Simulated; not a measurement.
**Single-point calculation, with input and output: ScIn3**

System: ScIn3 (Pm-3m, 4 atoms in the cell).
Method: DFT PBEsol, scalar-relativistic, plane waves, PAW, no spin polarisation.

It belongs to a series of runs on one base structure; here: bands on a fine mesh, Fermi surface.

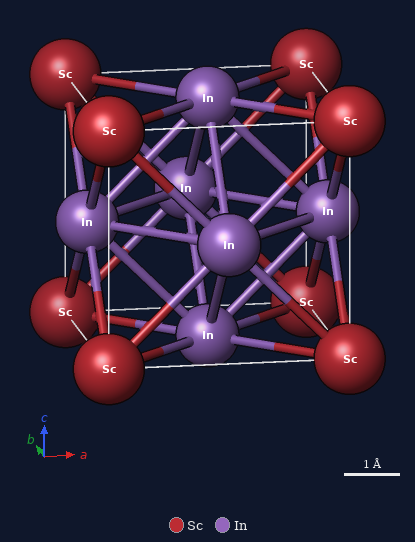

Fig. 1: The structure as given in the input (ball-and-stick view of the cell of the calculation, seen slightly off an axis). An atom can appear more than once, as a periodic image. Near neighbours in the periodic cell (some may lie outside the picture): Sc has 12 In at 3.15 Å; In has 8 In at 3.15 Å and 4 Sc at 3.15 Å.

**Input file**
```yaml
crystal:
  lattice:
    - [4.459997721, 0.0, 0.0]
    - [0.0, 4.459997721, 0.0]
    - [0.0, 0.0, 4.459997721]
  atoms:
    - { symbol: Sc, position: [0.0, 0.0, 0.0] }
    - { symbol: In, position: [0.0, 0.5, 0.5] }
    - { symbol: In, position: [0.5, 0.5, 0.0] }
    - { symbol: In, position: [0.5, 0.0, 0.5] }
basis:
  ecutwfc: 420
  ecutrho_ratio: 4
kpoints:
  mp_grid: { grid: [8, 8, 8] }
hamiltonian:
  xc: pbesol
scf:
  occupations: { method: gaussian, width: 0.05 }
output:
  forces: true
  stress: true
  eigenvalues: true
  eigenstates:
    nscf_kmesh: { grid: [10, 10, 10] }
    de_dk: true
    e_range: [-2.5, 2.5]
  write_density: true
  write_potential: true
  elf: true
  volumetric_format: npy
```

Machine: 4 threads of Arm Neoverse V1, 24 GiB of memory available, shared host.

Run as:
```bash
dft run input.yaml --threads 4 --pin off --max-ram 9216MiB --backend cpu --events-out ev --progress --plain --runs-dir out
```

**Output**
```
Engine: dft, aarch64-unknown-linux-gnu
Pseudopotentials: kind: paw
Pseudopotential: Sc, paw, valence charge 11, recommended cutoff 420 eV (normal), Sc.paw
Pseudopotential: In, paw, valence charge 13, recommended cutoff 420 eV (normal), In.paw
Functional definition: PBEsol
  exchange = pbesol_x
  correlation = pbesol_c
Crystal: 4 atoms, lattice volume = 88.716 Å³
Basis set: ecut = 420 eV, 1743 PW (Γ), exchange–correlation on 60×60×60 points (8 copies of the dense FFT grid, shifted against one another)
Bands: 30, of which v1, the nominal top of the filled ones, is band 25 counted from 1 (24 counted from 0)
Symmetry: 48 space group operations
Space group: Pm-3m (ITA 221), of the structure as read, at distance tolerance 4.5e-5 Å
k-points: 35 of 512
Non-local potential: Sc, projectors of the file, l = 0: 3, l = 1: 2, l = 2: 3, l = 3: 1
Non-local potential: In, projectors of the file, l = 0: 2, l = 1: 2, l = 2: 2, l = 3: 2
PAW form: soft (Blöchl's): semilocal exchange-correlation on the pseudo side does not see the compensation charge
PAW frozen core: Sc, regenerated for the run's functional, and the local potential with it (the file was generated under x = pbe(κ = 0.804, μ = 0.2195149727645171), c = pbe(β = 0.06672455060314922))
PAW frozen core: In, regenerated for the run's functional, and the local potential with it (the file was generated under x = pbe(κ = 0.804, μ = 0.2195149727645171), c = pbe(β = 0.06672455060314922))
PAW one-centre angular grid: Sc, 590 points (default); XC on 64 Gauss nodes
PAW one-centre angular grid: In, 590 points (default); XC on 64 Gauss nodes
Initial density: superposition of atomic densities (neutral atoms: chi_scale 0, normalization atom), corrected by the library's trained network
Initial wavefunctions: pseudopotential atomic-orbital guess
Functional: x = pbesol(κ = 0.804, μ = 0.12345679012345678), c = pbesol(β = 0.046)
SCF iter   1: F=—  HF=-18689.094880 eV  |F-HF|=—  |Δ(HF+E_count)|=         —  Δρ=4.48e-3  dr2=1.76e-2  ethr=1.77e-3  ⟨swp⟩=6.0  Hψ=4515  notcnv=0
preconditioner: auto → Resta (q_TF=auto, 2.480 Å⁻¹)  ε∞=4.8  [insulator: Δε(μ)=0.100 eV  Ē_g=13.087 eV  σ=0.050 eV  W_gap=0.68  n_scr=26 (ndim 8)  ℏωp=25.5 eV  f_vac=0.000  D(μ)=1.41/eV (n_scr^D=6)  ε∞_Penn≈4.8]
SCF iter   2: F=—  HF=-18689.089486 eV  |F-HF|=—  |Δ(HF+E_count)|=   5.39e-3  Δρ=1.88e-3  dr2=4.12e-3  ethr=3.52e-5  ⟨swp⟩=3.0  Hψ=2317  notcnv=0  defer=23
SCF iter   3: F=—  HF=-18689.088146 eV  |F-HF|=—  |Δ(HF+E_count)|=   1.34e-3  Δρ=4.13e-4  dr2=2.79e-4  ethr=8.24e-6  ⟨swp⟩=3.0  Hψ=1996  notcnv=0  defer=23
SCF iter   4: F=—  HF=-18689.088069 eV  |F-HF|=—  |Δ(HF+E_count)|=   7.70e-5  Δρ=6.89e-5  dr2=4.97e-6  ethr=5.58e-7  ⟨swp⟩=2.0  Hψ=1238  notcnv=0  defer=23
SCF iter   5: F=—  HF=-18689.088020 eV  |F-HF|=—  |Δ(HF+E_count)|=   4.85e-5  Δρ=2.17e-5  dr2=3.95e-7  ethr=9.94e-9  ⟨swp⟩=2.5  Hψ=1548  notcnv=0  defer=23
SCF iter   6: F=—  HF=-18689.088023 eV  |F-HF|=—  |Δ(HF+E_count)|=   2.94e-6  Δρ=1.64e-6  dr2=1.42e-9  ethr=7.90e-10  ⟨swp⟩=1.8  Hψ=1151  notcnv=0  defer=23
SCF iter   7: F=—  HF=-18689.088023 eV  |F-HF|=—  |Δ(HF+E_count)|=  3.27e-11  Δρ=3.20e-7  dr2=7.53e-11  ethr=2.84e-12  ⟨swp⟩=2.0  Hψ=1901  notcnv=0  defer=23
SCF iter   8: F=-18689.088023 eV  HF=-18689.088023 eV  |F-HF|=3.64e-12  |Δ(HF+E_count)|=  2.55e-11  Δρ=4.17e-8  dr2=1.03e-12  ethr=1.00e-12  ⟨swp⟩=7.9  Hψ=4775  notcnv=0
SCF 1 converged in 8 iterations: F = -18689.088023 eV  dr2 = 1.03e-12
  greatest PAW one-centre occupation: 0.998 electrons in one spin orbital (limit 2), on the Sc atom at site 0 (counted from 0), in its partial waves of l = 0
NSCF: frozen V_eff on 56 k-points
SCF converged after 8 iterations
Free energy (F): -18689.088023 eV
Harris-Foulkes:  -18689.088023 eV  (|F-HF|=3.64e-12)
Internal energy: -18689.086268 eV  (E = F + TS)
E sigma→0 (E₀):  -18689.087146 eV
Entropy (-TS):   -0.001756 eV (-0.439 meV/atom)
Fermi energy:    12.192649 eV
--- Per-component energies (eV) ---
  E_band       = -144.855403
  E_kinetic    = 993.556958
  E_local      = -3737.434675  (includes V_loc(G=0)·N_el)
  E_nonlocal   = 1186.752746
  E_hartree    = 1432.472739
  E_xc         = -747.631837
  E_vxc        = -433.149796  (∫ρ·V_xc dr)
  E_paw        = -13180.848901  (= ΣΔE_a)
  E_vpaw       = -1019.526202  (= ΣTr[D̂ρ^β])
  E_aug_tail   = 0.000085  (compensation charges beyond the density's cutoff)
  E_ewald      = -4636.790115
  E_core_change = 0.836733  (= ΣΔE_core)
  E_smearing   = -0.001756  (= −TS)
  E_closure    = 0.000000  (closes the sum)
  Σ components = -18689.088023   (vs F -18689.088023, Δ=0.00e0)
--- Forces (eV/Å), atoms counted from 1 ---
  atom   1  Sc    -0.00000000     0.00000000     0.00000000
  atom   2  In     0.00000000     0.00000000    -0.00000000
  atom   3  In     0.00000000    -0.00000000    -0.00000000
  atom   4  In     0.00000000    -0.00000000    -0.00000000
  max |Σ_I F_I| component: 5.27e-29 eV/Å
--- Stress (GPa, compression-positive) ---
       -0.292107       0.000000       0.000000
       -0.000000      -0.292107       0.000000
        0.000000       0.000000      -0.292107
  P = ⅓ Tr σ = -0.2921 GPa (-2.921 kbar)
--- Band table (eV; the first three rows and the last of 35) ---
  k-point 0: bands = ["-37.5045", "-16.2468", "-16.2468", "-16.2468", "-2.8510", "-2.8248", "-2.8248", "-2.8248", "-2.5821", "-2.5821", "-2.3644", "-2.3644", "-2.3644", "-2.2606", "-2.2606", "-2.0674", "-2.0379", "-2.0379", "-2.0379", "2.1912", "9.5768", "9.5768", "10.1778", "10.1778", "10.1778", "13.5230", "13.5230", "13.5230", "14.6084", "15.0145"]
  k-point 1: bands = ["-37.5045", "-16.2485", "-16.2469", "-16.2469", "-2.8298", "-2.8191", "-2.7997", "-2.7997", "-2.5764", "-2.5631", "-2.3702", "-2.3639", "-2.3639", "-2.2766", "-2.2601", "-2.0820", "-2.0708", "-2.0708", "-2.0379", "2.3183", "8.3419", "9.6747", "10.2545", "10.2545", "11.1738", "13.4406", "13.4406", "13.5241", "14.3445", "14.8417"]
  k-point 2: bands = ["-37.5044", "-16.2526", "-16.2470", "-16.2470", "-2.8048", "-2.7724", "-2.7273", "-2.7273", "-2.5617", "-2.5113", "-2.3846", "-2.3640", "-2.3640", "-2.3228", "-2.2594", "-2.1605", "-2.1605", "-2.1228", "-2.0378", "2.6971", "6.8666", "9.9714", "10.4438", "10.4438", "12.0923", "13.2067", "13.3198", "13.3198", "13.5269", "14.8996"]
  k-point 34: bands = ["-37.5037", "-16.2543", "-16.2543", "-16.2543", "-2.6861", "-2.6861", "-2.6861", "-2.6667", "-2.5673", "-2.5673", "-2.5673", "-2.3470", "-2.3470", "-2.3470", "-2.2925", "-2.2925", "-2.0772", "-2.0772", "-2.0772", "7.2628", "7.2628", "7.2628", "7.9719", "9.1472", "9.1472", "9.1472", "13.4972", "14.0177", "14.0177", "14.9518"]
--- Fermi surface from the table of eigenstates, both spin states counted (twice the sheets' area in a run without spin) ---
  How far the three rows differ hints at the mesh's error and does not bound it.
  reading                E - E_F (eV)   area (Å⁻²)  resistivity times mean free path along x, y, z (Ω·m²), under one mean free path over the surface
  by tetrahedra               -0.0715       27.056  1.1299e-15  1.1299e-15  1.1299e-15
  by the states' slopes  not read: the table lacks a row of a band that the level cuts (widen output.eigenstates.e_range, raise output.eigenstates.top_band)
  on every second point       -0.1239       20.781  1.4712e-15  1.4712e-15  1.4712e-15
```

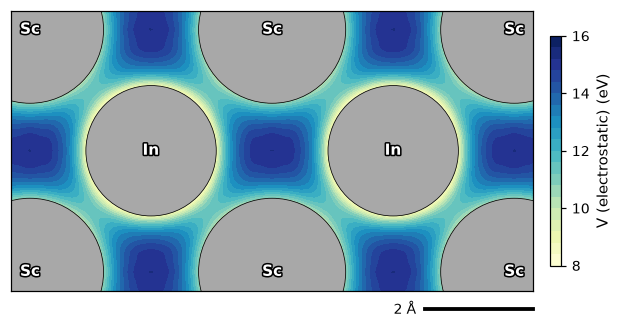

Fig. 2: Electrostatic potential energy of an electron on the (001) plane of the conventional cell. Grey discs, where drawn, cover atomic cores. Outside the cores the potential energy rises away from the atoms and is highest about 2.2 Å from the nearest atoms; outside the discs it spans about 7 eV, and its zero is arbitrary. The fields are those of the smooth PAW valence density.

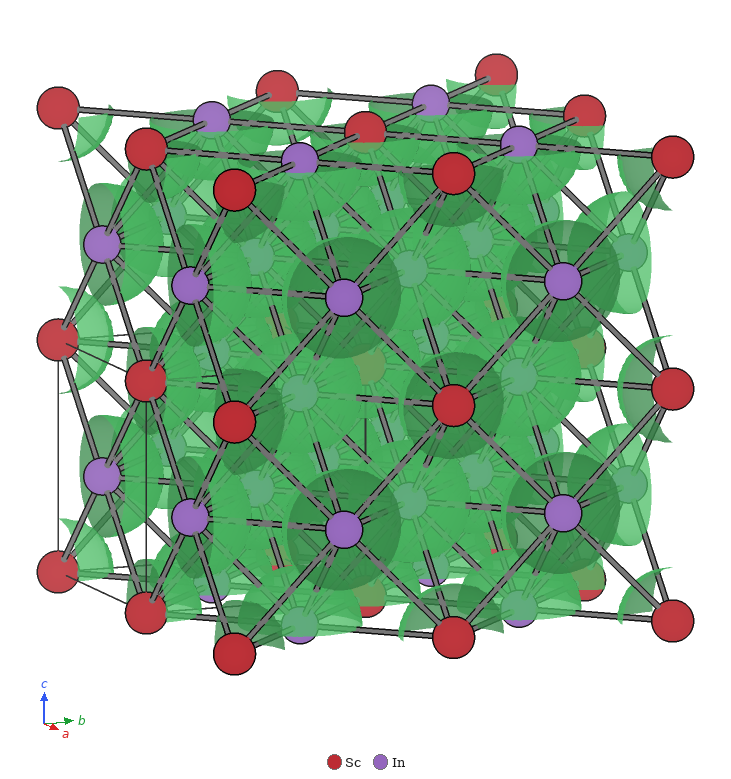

Fig. 3: Isosurface of the valence electron density at 0.3 e/Å³ (green), seen slightly off an axis. Sticks mark near contacts. The outline is the cell set on symmetry axes. At this value the density breaks into separate islands; it holds about 80 % of the electrons treated as valence (semicore included). It is pinched off along the Sc–In (3.15 Å) and In–In (3.15 Å) contacts. On the grid the lowest density along these lines, outside the cores, is 0.14 e/Å³ (Sc–In, 3.15 Å) and 0.18 e/Å³ (In–In, 3.15 Å).

**Summary**

| quantity | value |
| --- | --- |
| outcome | converged |
| space group (tolerance 0.01 Å) | Pm-3m (221) |
| electrons treated | 50 |
| free energy | −18689.0880 eV |
| Fermi energy | 12.193 eV |
| gap on the k-point mesh | none (metallic) |
| pressure | −0.29 GPa |
| largest force (length of the vector) | under 0.001 eV/Å |
| wall time | 3.9 s (CPU time 14 s) |
| peak memory | 0.44 GiB |
